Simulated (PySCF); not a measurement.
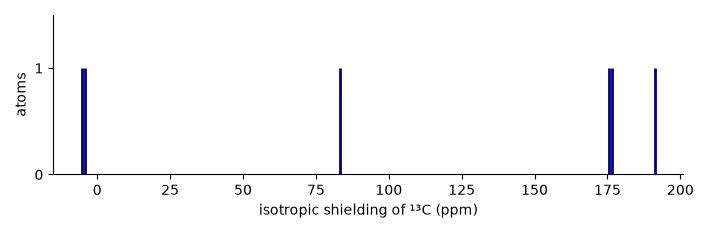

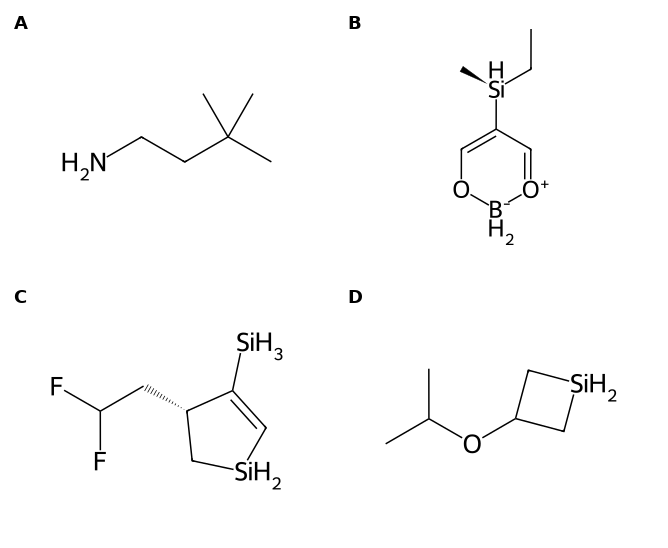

The sticks are computed shieldings of one of the molecules, for one fixed geometry (GFN2-xTB) with near-equal lines merged to their mean. Low shielding means a high chemical shift. Method: GIAO PBE0/pcSseg-1 NMR shielding, non-relativistic, gas phase (PySCF 2.14.0).

Question: Which molecule gives this pattern?

Answer: B, `CC[Si@H](C)C1=CO[BH2-][O+]=C1`. Its 6 C atoms give lines at −5.3, −4.2, 83.3, 175.4, 176.7, 191.2 ppm.

The geometry is semi-empirical. Around B, Si such bond lengths and angles can be off by a tenth of an ångström or more and by several degrees, and values that hang on the shape move with them.

Time and hardware: 4 timed runs behind this (PBE0/pcSseg-1 NMR shielding; inputs of 22 to 23 atoms) needed 50 s to 3.3 min of wall time each, on one thread of Arm Neoverse N1 or Intel Xeon at 2.5 GHz. The hosts were shared with other jobs.
